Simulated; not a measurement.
# Geometry relaxation of MoTe2 (part 1 of 2)

MoTe2 (Pmn2₁, 12 atoms in the cell), computed with DFT LDA, scalar-relativistic, plane waves, PAW, no spin polarisation.

Figures and captions count atoms from 1; the log counts them from 0 in places.

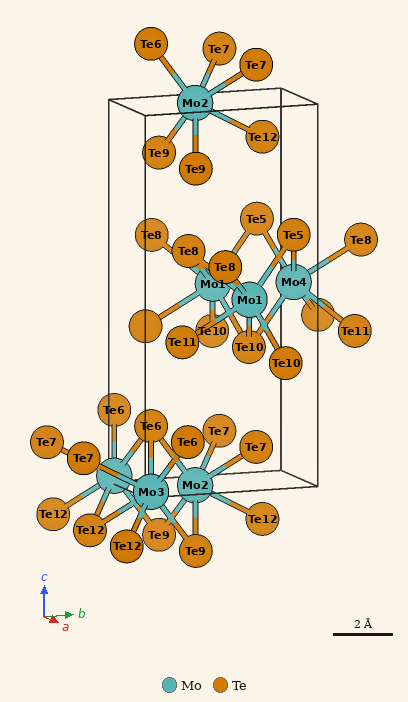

The starting structure (ball-and-stick view of the cell of the calculation, seen slightly off an axis; bonded neighbours outside the cell are drawn too; atoms are numbered from 1 in the order of the input).

Key numbers

| quantity | value |
| --- | --- |
| outcome | converged |
| space group (tolerance 0.01 Å) | Pmn2₁ (31) |
| electrons treated | 184 |
| free energy | −73992.2951 eV |
| Fermi energy | 13.168 eV |
| gap on the k-point mesh | none (metallic) |
| pressure | 0.00 GPa |
| final volume | 288.71 Å³ |
| largest force (length of the vector) at the end | 0.001 eV/Å |
| final cell | a = 3.440 Å, b = 6.293 Å, c = 13.336 Å, α = 90.00°, β = 90.00°, γ = 90.00° |
| hardware | 8 threads of Arm Neoverse V1, 24 GiB of memory available, shared host |
| wall time | 5 min (CPU time 40 min) |
| peak memory | 2.6 GiB |

Input file
```yaml
crystal:
  lattice:
    - [3.4699032001, 0.0, 0.0]
    - [0.0, 6.3326660056, 0.0]
    - [0.0, 0.0, 13.2737888585]
  atoms:
    - { symbol: Mo, position: [0.0, 0.6045886915, 0.5002887474] }
    - { symbol: Mo, position: [0.5, 0.3954113085, 0.0002887474] }
    - { symbol: Mo, position: [0.0, 0.0332266696, 0.014908048] }
    - { symbol: Mo, position: [0.5, 0.9667733304, 0.514908048] }
    - { symbol: Te, position: [0.0, 0.8601168029, 0.6627728029] }
    - { symbol: Te, position: [0.5, 0.1398831971, 0.1627728029] }
    - { symbol: Te, position: [0.0, 0.6428119173, 0.1141870901] }
    - { symbol: Te, position: [0.5, 0.3571880827, 0.6141870901] }
    - { symbol: Te, position: [0.0, 0.2928601826, 0.8525393495] }
    - { symbol: Te, position: [0.5, 0.7071398174, 0.3525393495] }
    - { symbol: Te, position: [0.0, 0.2144742588, 0.4005039621] }
    - { symbol: Te, position: [0.5, 0.7855257412, 0.9005039621] }
basis:
  ecutwfc: 420
kpoints:
  mp_grid: { grid: [10, 6, 4] }
hamiltonian:
  xc: lda
scf:
  occupations: { method: gaussian, width: 0.1 }
output:
  forces: true
  stress: true
  eigenvalues: true
relax:
  adjacent_minimum: "off"
  f_tol: 0.005
  max_steps: 50
  cell: { stress_tol: 0.05 }
```

Command:
```bash
dft run input.yaml --threads 8 --pin off --max-ram 22528MiB --backend cpu --events-out ev --progress --plain --runs-dir out
```

Output
```
Engine: dft, aarch64-unknown-linux-gnu
Pseudopotentials: kind: paw
Pseudopotential: Mo, paw, valence charge 14, recommended cutoff 420 eV (normal), Mo.paw
Pseudopotential: Te, paw, valence charge 16, recommended cutoff 420 eV (normal), Te.paw
Functional definition: SPW92
  exchange = slater_x
  correlation = pw_c
Crystal: 12 atoms, lattice volume = 291.675 Å³
Basis set: ecut = 420 eV, 5703 PW (Γ)
Bands: 111, of which v1, the nominal top of the filled ones, is band 92 counted from 1 (91 counted from 0)
Symmetry: 4 space group operations
Space group: Pmn21 (ITA 31), of the structure as read, at distance tolerance 6.6e-5 Å
k-points: 72 of 240 (time reversal used)
Non-local potential: Mo, projectors of the file, l = 0: 3, l = 1: 2, l = 2: 2, l = 3: 1
Non-local potential: Te, projectors of the file, l = 0: 2, l = 1: 2, l = 2: 2, l = 3: 2
PAW form: soft (Blöchl's): semilocal exchange-correlation on the pseudo side does not see the compensation charge
PAW frozen core: Mo, regenerated for the run's functional, and the local potential with it (the file was generated under x = pbe(κ = 0.804, μ = 0.2195149727645171), c = pbe(β = 0.06672455060314922))
PAW frozen core: Te, regenerated for the run's functional, and the local potential with it (the file was generated under x = pbe(κ = 0.804, μ = 0.2195149727645171), c = pbe(β = 0.06672455060314922))
PAW one-centre angular grid: Mo, 590 points (default); XC on 64 Gauss nodes
PAW one-centre angular grid: Te, 590 points (default); XC on 64 Gauss nodes
Initial density: superposition of atomic densities (neutral atoms: chi_scale 0, normalization atom), corrected by the library's trained network
Initial wavefunctions: pseudopotential atomic-orbital guess
Functional: x = slater, c = lda
SCF iter   1: F=—  HF=-73992.249625 eV  |F-HF|=—  |Δ(HF+E_count)|=         —  Δρ=7.65e-3  dr2=1.75e-1  ethr=1.77e-3  ⟨swp⟩=6.7  Hψ=29914  notcnv=0  defer=19
preconditioner: auto → LDOS  [metal: Δε(μ)=0.021 eV  Ē_g=7.318 eV  σ=0.100 eV  W_gap=0.12  n_scr=84 (ndim 8)  ℏωp=18.4 eV  f_vac=0.011  D(μ)=4.07/eV (n_scr^D=16)  β→1.0]
SCF iter   2: F=—  HF=-73992.251999 eV  |F-HF|=—  |Δ(HF+E_count)|=   2.37e-3  Δρ=4.82e-3  dr2=2.16e-1  ethr=9.53e-5  ⟨swp⟩=2.4  Hψ=13592  notcnv=0  defer=377
SCF iter   3: F=—  HF=-73992.229274 eV  |F-HF|=—  |Δ(HF+E_count)|=   2.27e-2  Δρ=1.50e-3  dr2=1.95e-2  ethr=9.53e-5  ⟨swp⟩=2.0  Hψ=9597  notcnv=0  defer=377
SCF iter   4: F=—  HF=-73992.226883 eV  |F-HF|=—  |Δ(HF+E_count)|=   2.39e-3  Δρ=2.20e-4  dr2=2.30e-4  ethr=1.06e-5  ⟨swp⟩=2.0  Hψ=8992  notcnv=0  defer=377
SCF iter   5: F=—  HF=-73992.226824 eV  |F-HF|=—  |Δ(HF+E_count)|=   5.94e-5  Δρ=5.09e-5  dr2=1.86e-5  ethr=1.25e-7  ⟨swp⟩=2.2  Hψ=13089  notcnv=0  defer=377
SCF iter   6: F=—  HF=-73992.226824 eV  |F-HF|=—  |Δ(HF+E_count)|=   5.30e-7  Δρ=1.16e-5  dr2=4.88e-7  ethr=1.01e-8  ⟨swp⟩=3.0  Hψ=15143  notcnv=0  defer=54
SCF iter   7: F=-73992.226824 eV  HF=-73992.226824 eV  |F-HF|=3.44e-8  |Δ(HF+E_count)|=   1.02e-9  Δρ=4.36e-6  dr2=5.67e-8  ethr=5.43e-11  ⟨swp⟩=11.0  Hψ=36369  notcnv=0
SCF 1 converged in 7 iterations: F = -73992.226824 eV  dr2 = 5.67e-8
  greatest PAW one-centre occupation: 0.999 electrons in one spin orbital (limit 2), on the Te atom at site 5 (counted from 0), in its partial waves of l = 2
relax step   1: F+E_penalty+E_count = -73992.22682426 eV  Δ(F+E_penalty+E_count) = +0.000e0 eV  max|allowed force component| = 4.816e-1 eV/Å  Δτ_max = 0.0000 Å  P = -2.531 GPa  Ω = 291.675 Å³  (7 SCF iters, dr2 threshold 1.00e-7 eV, accepted)
Crystal: 12 atoms, lattice volume = 284.600 Å³
Basis set: ecut = 420 eV, 5555 PW (Γ)
Initial density: handed on by an earlier stage of this run
Initial wavefunctions: those handed on with the density
iter 1 solved again at ethr=4.41e-4 eV; its pass at ethr=3.10e-3 eV (dr2=8.12e-1 eV) is discarded
SCF iter   1: F=—  HF=-73992.020215 eV  |F-HF|=—  |Δ(HF+E_count)|=         —  Δρ=9.87e-3  dr2=8.17e-1  ethr=4.41e-4  ⟨swp⟩=1.8  Hψ=42407  notcnv=0
preconditioner: auto → LDOS  [metal: Δε(μ)=0.004 eV  Ē_g=7.643 eV  σ=0.100 eV  W_gap=0.02  n_scr=84 (ndim 8)  ℏωp=18.7 eV  f_vac=0.027  D(μ)=4.19/eV (n_scr^D=16)  β→1.0]
SCF iter   2: F=—  HF=-73992.033787 eV  |F-HF|=—  |Δ(HF+E_count)|=   1.36e-2  Δρ=1.02e-2  dr2=9.16e-1  ethr=4.41e-4  ⟨swp⟩=3.1  Hψ=12255  notcnv=0  defer=1
SCF iter   3: F=—  HF=-73991.918701 eV  |F-HF|=—  |Δ(HF+E_count)|=   1.15e-1  Δρ=7.83e-4  dr2=2.45e-3  ethr=4.41e-4  ⟨swp⟩=2.0  Hψ=9858  notcnv=0  defer=580
SCF iter   4: F=—  HF=-73991.918899 eV  |F-HF|=—  |Δ(HF+E_count)|=   1.99e-4  Δρ=2.82e-4  dr2=3.53e-4  ethr=1.33e-6  ⟨swp⟩=2.0  Hψ=14065  notcnv=0  defer=580
SCF iter   5: F=—  HF=-73991.918826 eV  |F-HF|=—  |Δ(HF+E_count)|=   7.36e-5  Δρ=7.74e-5  dr2=3.73e-5  ethr=1.92e-7  ⟨swp⟩=2.0  Hψ=13551  notcnv=0  defer=580
SCF iter   6: F=-73991.918820 eV  HF=-73991.918820 eV  |F-HF|=6.86e-7  |Δ(HF+E_count)|=   5.71e-6  Δρ=1.94e-5  dr2=1.15e-6  ethr=6.52e-10  ⟨swp⟩=9.0  Hψ=39347  notcnv=0
SCF 2 converged in 6 iterations: F = -73991.918820 eV  dr2 = 1.15e-6
relax step   2: F+E_penalty+E_count = -73991.91881950 eV  Δ(F+E_penalty+E_count) = +3.080e-1 eV  max|allowed force component| = 1.329e0 eV/Å  Δτ_max = 0.1002 Å  P = +6.161 GPa  Ω = 284.600 Å³  energy of the carried Pulay correction = +1.634e-3 eV  (6 SCF iters, dr2 threshold 1.20e-6 eV, rejected (line search))
Crystal: 12 atoms, lattice volume = 287.226 Å³
Basis set: ecut = 420 eV, 5575 PW (Γ)
iter 1 solved again at ethr=2.63e-4 eV; its pass at ethr=3.10e-3 eV (dr2=4.83e-1 eV) is discarded
SCF iter   1: F=—  HF=-73992.354213 eV  |F-HF|=—  |Δ(HF+E_count)|=         —  Δρ=8.03e-3  dr2=4.81e-1  ethr=2.63e-4  ⟨swp⟩=1.5  Hψ=41912  notcnv=0
preconditioner: auto → Kerker (q_TF=auto, 2.533 Å⁻¹)  [metal: Δε(μ)=0.019 eV  Ē_g=7.456 eV  σ=0.100 eV  W_gap=0.11  n_scr=84 (ndim 8)  ℏωp=18.6 eV  f_vac=0.010  D(μ)=3.96/eV (n_scr^D=16)]
SCF iter   2: F=—  HF=-73992.314786 eV  |F-HF|=—  |Δ(HF+E_count)|=   3.94e-2  Δρ=4.52e-3  dr2=1.73e-1  ethr=2.62e-4  ⟨swp⟩=1.0  Hψ=7992  notcnv=0
SCF iter   3: F=—  HF=-73992.293575 eV  |F-HF|=—  |Δ(HF+E_count)|=   2.12e-2  Δρ=5.42e-4  dr2=2.34e-3  ethr=9.39e-5  ⟨swp⟩=1.5  Hψ=8105  notcnv=0
SCF iter   4: F=—  HF=-73992.293399 eV  |F-HF|=—  |Δ(HF+E_count)|=   1.76e-4  Δρ=1.33e-4  dr2=8.36e-5  ethr=1.27e-6  ⟨swp⟩=2.0  Hψ=10024  notcnv=0
SCF iter   5: F=—  HF=-73992.293381 eV  |F-HF|=—  |Δ(HF+E_count)|=   1.80e-5  Δρ=4.42e-5  dr2=1.03e-5  ethr=4.54e-8  ⟨swp⟩=2.0  Hψ=12188  notcnv=0
SCF iter   6: F=—  HF=-73992.293379 eV  |F-HF|=—  |Δ(HF+E_count)|=   1.96e-6  Δρ=1.16e-5  dr2=8.92e-7  ethr=5.62e-9  ⟨swp⟩=2.0  Hψ=12159  notcnv=0
SCF iter   7: F=—  HF=-73992.293379 eV  |F-HF|=—  |Δ(HF+E_count)|=   1.45e-7  Δρ=3.78e-6  dr2=8.22e-8  ethr=4.85e-10  ⟨swp⟩=2.0  Hψ=10017  notcnv=0
SCF iter   8: F=—  HF=-73992.293379 eV  |F-HF|=—  |Δ(HF+E_count)|=   6.42e-9  Δρ=1.18e-6  dr2=1.41e-8  ethr=4.47e-11  ⟨swp⟩=2.0  Hψ=10157  notcnv=0
SCF iter   9: F=—  HF=-73992.293379 eV  |F-HF|=—  |Δ(HF+E_count)|=   1.37e-9  Δρ=3.82e-7  dr2=1.41e-9  ethr=7.64e-12  ⟨swp⟩=2.3  Hψ=9642  notcnv=0
SCF iter  10: F=—  HF=-73992.293379 eV  |F-HF|=—  |Δ(HF+E_count)|=  3.06e-10  Δρ=1.41e-7  dr2=1.42e-10  ethr=1.00e-12  ⟨swp⟩=2.3  Hψ=11665  notcnv=0
SCF iter  11: F=-73992.293379 eV  HF=-73992.293379 eV  |F-HF|=4.37e-11  |Δ(HF+E_count)|=  2.91e-11  Δρ=6.09e-8  dr2=2.31e-11  ethr=1.00e-12  ⟨swp⟩=5.3  Hψ=27169  notcnv=0
SCF 3 converged in 11 iterations: F = -73992.293379 eV  dr2 = 2.31e-11
relax step   3: F+E_penalty+E_count = -73992.29337877 eV  Δ(F+E_penalty+E_count) = -6.655e-2 eV  max|allowed force component| = 7.603e-2 eV/Å  Δτ_max = 0.0212 Å  P = -0.056 GPa  Ω = 287.226 Å³  energy of the carried Pulay correction = +1.023e-3 eV  (11 SCF iters, accepted)
Crystal: 12 atoms, lattice volume = 288.475 Å³
Basis set: ecut = 420 eV, 5603 PW (Γ)
iter 1 solved again at ethr=9.97e-7 eV; its pass at ethr=3.10e-3 eV (dr2=1.83e-3 eV) is discarded
SCF iter   1: F=—  HF=-73992.296146 eV  |F-HF|=—  |Δ(HF+E_count)|=         —  Δρ=7.95e-4  dr2=1.77e-3  ethr=9.97e-7  ⟨swp⟩=2.9  Hψ=34255  notcnv=0
preconditioner: auto → LDOS  [metal: Δε(μ)=0.008 eV  Ē_g=7.418 eV  σ=0.100 eV  W_gap=0.05  n_scr=84 (ndim 8)  ℏωp=18.6 eV  f_vac=0.014  D(μ)=4.25/eV (n_scr^D=16)  β→1.0]
SCF iter   2: F=—  HF=-73992.296034 eV  |F-HF|=—  |Δ(HF+E_count)|=   1.12e-4  Δρ=5.35e-4  dr2=1.22e-3  ethr=9.60e-7  ⟨swp⟩=2.0  Hψ=14342  notcnv=0
SCF iter   3: F=—  HF=-73992.295748 eV  |F-HF|=—  |Δ(HF+E_count)|=   2.86e-4  Δρ=1.08e-4  dr2=5.55e-5  ethr=6.64e-7  ⟨swp⟩=2.0  Hψ=14065  notcnv=0
SCF iter   4: F=—  HF=-73992.295730 eV  |F-HF|=—  |Δ(HF+E_count)|=   1.78e-5  Δρ=2.06e-5  dr2=2.22e-6  ethr=3.02e-8  ⟨swp⟩=2.7  Hψ=13416  notcnv=0
SCF iter   5: F=-73992.295730 eV  HF=-73992.295730 eV  |F-HF|=1.19e-7  |Δ(HF+E_count)|=   4.09e-7  Δρ=5.26e-6  dr2=1.48e-7  ethr=1.96e-10  ⟨swp⟩=7.8  Hψ=34205  notcnv=0
SCF 4 converged in 5 iterations: F = -73992.295730 eV  dr2 = 1.48e-7
relax step   4: F+E_penalty+E_count = -73992.29572981 eV  Δ(F+E_penalty+E_count) = -2.351e-3 eV  max|allowed force component| = 1.226e-2 eV/Å  Δτ_max = 0.0136 Å  P = +0.013 GPa  Ω = 288.475 Å³  energy of the carried Pulay correction = +7.341e-4 eV  (5 SCF iters, dr2 threshold 3.61e-7 eV, accepted)
Crystal: 12 atoms, lattice volume = 288.726 Å³
Basis set: ecut = 420 eV, 5615 PW (Γ)
iter 1 solved again at ethr=8.06e-8 eV; its pass at ethr=3.10e-3 eV (dr2=1.48e-4 eV) is discarded
SCF iter   1: F=—  HF=-73992.295785 eV  |F-HF|=—  |Δ(HF+E_count)|=         —  Δρ=2.33e-4  dr2=1.26e-4  ethr=8.06e-8  ⟨swp⟩=3.0  Hψ=34455  notcnv=0
preconditioner: auto → LDOS  [metal: Δε(μ)=0.013 eV  Ē_g=7.419 eV  σ=0.100 eV  W_gap=0.07  n_scr=84 (ndim 8)  ℏωp=18.5 eV  f_vac=0.014  D(μ)=4.25/eV (n_scr^D=16)  β→1.0]
SCF iter   2: F=—  HF=-73992.295774 eV  |F-HF|=—  |Δ(HF+E_count)|=   1.15e-5  Δρ=1.21e-4  dr2=6.14e-5  ethr=6.84e-8  ⟨swp⟩=2.0  Hψ=14340  notcnv=0
SCF iter   3: F=—  HF=-73992.295751 eV  |F-HF|=—  |Δ(HF+E_count)|=   2.30e-5  Δρ=3.10e-5  dr2=4.22e-6  ethr=3.34e-8  ⟨swp⟩=2.0  Hψ=14339  notcnv=0
SCF iter   4: F=—  HF=-73992.295754 eV  |F-HF|=—  |Δ(HF+E_count)|=   2.96e-6  Δρ=5.40e-6  dr2=1.05e-7  ethr=2.29e-9  ⟨swp⟩=2.0  Hψ=14168  notcnv=0
SCF iter   5: F=-73992.295754 eV  HF=-73992.295754 eV  |F-HF|=5.50e-9  |Δ(HF+E_count)|=   2.99e-8  Δρ=1.27e-6  dr2=7.20e-9  ethr=5.10e-12  ⟨swp⟩=4.3  Hψ=36031  notcnv=0
SCF 5 converged in 5 iterations: F = -73992.295754 eV  dr2 = 7.20e-9
  greatest PAW one-centre occupation: 0.999 electrons in one spin orbital (limit 2), on the Te atom at site 4 (counted from 0), in its partial waves of l = 2
relax step   5: F+E_penalty+E_count = -73992.29575370 eV  Δ(F+E_penalty+E_count) = -2.389e-5 eV  max|allowed force component| = 8.093e-3 eV/Å  Δτ_max = 0.0028 Å  P = -0.003 GPa  Ω = 288.726 Å³  energy of the carried Pulay correction = +6.762e-4 eV  (5 SCF iters, dr2 threshold 9.39e-9 eV, accepted)
Crystal: 12 atoms, lattice volume = 288.706 Å³
Basis set: ecut = 420 eV, 5623 PW (Γ)
iter 1 solved again at ethr=4.46e-9 eV; its pass at ethr=3.10e-3 eV (dr2=8.21e-6 eV) is discarded
SCF iter   1: F=—  HF=-73992.295772 eV  |F-HF|=—  |Δ(HF+E_count)|=         —  Δρ=5.63e-5  dr2=7.70e-6  ethr=4.46e-9  ⟨swp⟩=3.0  Hψ=33182  notcnv=0
preconditioner: auto → LDOS  [metal: Δε(μ)=0.013 eV  Ē_g=7.420 eV  σ=0.100 eV  W_gap=0.07  n_scr=84 (ndim 8)  ℏωp=18.5 eV  f_vac=0.014  D(μ)=4.24/eV (n_scr^D=16)  β→1.0]
SCF iter   2: F=—  HF=-73992.295771 eV  |F-HF|=—  |Δ(HF+E_count)|=   1.19e-6  Δρ=2.78e-5  dr2=4.16e-6  ethr=4.18e-9  ⟨swp⟩=2.0  Hψ=11461  notcnv=0
SCF iter   3: F=—  HF=-73992.295770 eV  |F-HF|=—  |Δ(HF+E_count)|=   8.40e-7  Δρ=7.34e-6  dr2=3.50e-7  ethr=2.26e-9  ⟨swp⟩=2.0  Hψ=11223  notcnv=0
SCF iter   4: F=—  HF=-73992.295770 eV  |F-HF|=—  |Δ(HF+E_count)|=   4.91e-8  Δρ=1.43e-6  dr2=5.60e-9  ethr=1.90e-10  ⟨swp⟩=2.0  Hψ=8610  notcnv=0
SCF iter   5: F=-73992.295770 eV  HF=-73992.295770 eV  |F-HF|=1.02e-10  |Δ(HF+E_count)|=   2.27e-9  Δρ=2.53e-7  dr2=1.78e-10  ethr=2.22e-12  ⟨swp⟩=6.1  Hψ=29177  notcnv=0
SCF 6 converged in 5 iterations: F = -73992.295770 eV  dr2 = 1.78e-10
relax step   6: F+E_penalty+E_count = -73992.29577027 eV  Δ(F+E_penalty+E_count) = -1.658e-5 eV  max|allowed force component| = 6.689e-4 eV/Å  Δτ_max = 0.0006 Å  P = +0.000 GPa  Ω = 288.706 Å³  energy of the carried Pulay correction = +6.809e-4 eV  (5 SCF iters, dr2 threshold 4.09e-9 eV, accepted)
Initial wavefunctions: pseudopotential atomic-orbital guess (no wavefunctions were taken with the density)
iter 1 solved again at ethr=2.78e-7 eV; its pass at ethr=3.10e-3 eV (dr2=5.11e-4 eV) is discarded
SCF iter   1: F=—  HF=-73992.295082 eV  |F-HF|=—  |Δ(HF+E_count)|=         —  Δρ=8.09e-5  dr2=4.72e-7  ethr=2.78e-7  ⟨swp⟩=4.0  Hψ=50676  notcnv=0
eigensolver tolerance schedule: the retry pair's looser diagonalisation over-reported the residual by 1080.85 of it (diagonalisation noise at 0.11 of the residual, at the tolerance the schedule requests for it); recorded, not acted on — ethr = c·dr2/N_el stays at c = 1.0e-1
preconditioner: auto → LDOS  [metal: Δε(μ)=0.013 eV  Ē_g=7.420 eV  σ=0.100 eV  W_gap=0.07  n_scr=84 (ndim 8)  ℏωp=18.5 eV  f_vac=0.014  D(μ)=4.25/eV (n_scr^D=16)  β→1.0]
SCF iter   2: F=—  HF=-73992.295097 eV  |F-HF|=—  |Δ(HF+E_count)|=   1.47e-5  Δρ=2.57e-6  dr2=2.78e-8  ethr=2.57e-10  ⟨swp⟩=2.4  Hψ=14647  notcnv=0
SCF iter   3: F=—  HF=-73992.295097 eV  |F-HF|=—  |Δ(HF+E_count)|=   8.13e-9  Δρ=1.79e-6  dr2=2.79e-8  ethr=1.51e-11  ⟨swp⟩=2.0  Hψ=14355  notcnv=0
SCF iter   4: F=—  HF=-73992.295097 eV  |F-HF|=—  |Δ(HF+E_count)|=   4.12e-9  Δρ=5.97e-7  dr2=1.36e-9  ethr=1.51e-11  ⟨swp⟩=1.1  Hψ=7996  notcnv=0
SCF iter   5: F=-73992.295097 eV  HF=-73992.295097 eV  |F-HF|=1.02e-10  |Δ(HF+E_count)|=  7.28e-10  Δρ=1.24e-7  dr2=6.49e-11  ethr=1.00e-12  ⟨swp⟩=5.1  Hψ=36224  notcnv=0
SCF 7 converged in 5 iterations: F = -73992.295097 eV  dr2 = 6.49e-11
relax step   7: F+E_penalty+E_count = -73992.29509685 eV  Δ(F+E_penalty+E_count) = +6.734e-4 eV  max|allowed force component| = 6.742e-4 eV/Å  Δτ_max = 0.0000 Å  P = +0.001 GPa  Ω = 288.706 Å³  stress off target by 2.67e-3 GPa  SCF on the basis re-selected at this cell (its energy is not comparable with the rows above)  (5 SCF iters)
```

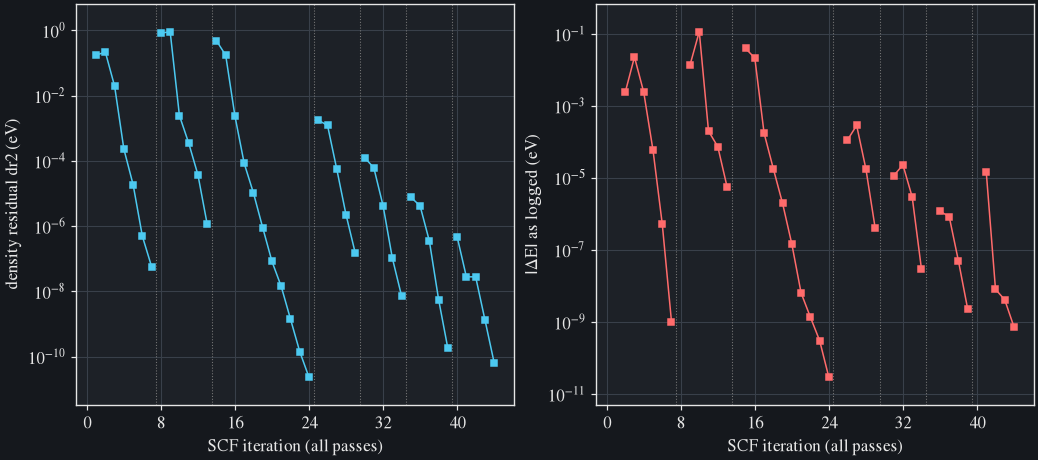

Convergence of the self-consistent field: density residual dr2 and size of the energy change against the SCF iteration. The dotted lines part the SCF passes of the relaxation: geometry steps, rejected trials and re-solves on a re-selected basis. The 7 passes take 5 to 11 iterations each, 44 in all.

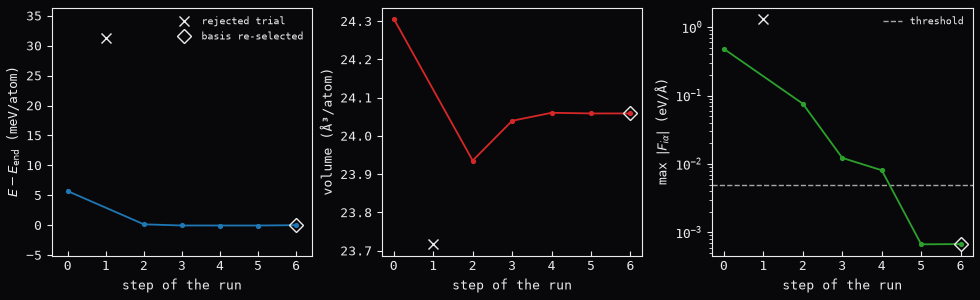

Progress of the relaxation, step by step (the first geometry is step 0 here and step 1 in the log).

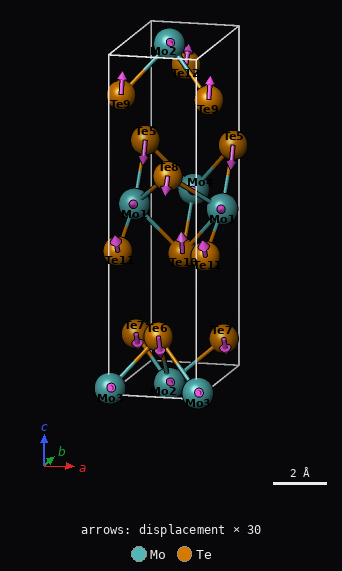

The starting structure with the displacements (without the part carried along by the change of the cell) as pink arrows, magnified 30 times (ball-and-stick view of the cell of the calculation, seen slightly off an axis). After 5 geometry steps the energy has fallen by 5.7 meV per atom. The largest force component goes from 0.48 to 0.00067 eV/Å. The pressure goes from −2.53 to 0.00 GPa. The line search rejected the trial step at point 1 (counted from 0) and went back. The largest moves relative to the cell, 0.034 Å, are those of Te5 and Te6. By element the largest moves are Te 0.034 Å, Mo 0.015 Å. Cell: a 3.470 → 3.440 Å (−0.9 %), b 6.333 → 6.293 Å (−0.6 %), c 13.274 → 13.336 Å (+0.5 %). Volume −1.0 %. Among the contacts that change: Mo3–Te6 2.705 → 2.679 Å, Mo3–Te12 2.789 → 2.763 Å, Mo1–Te8 2.784 → 2.759 Å, Mo1–Te10 2.698 → 2.673 Å. The space group stays Pmn2_1 (No. 31). A last SCF at the same geometry on a re-selected plane-wave basis shifts the energy by +0.1 meV per atom. (Atoms are counted from 1 in the order of the input.)
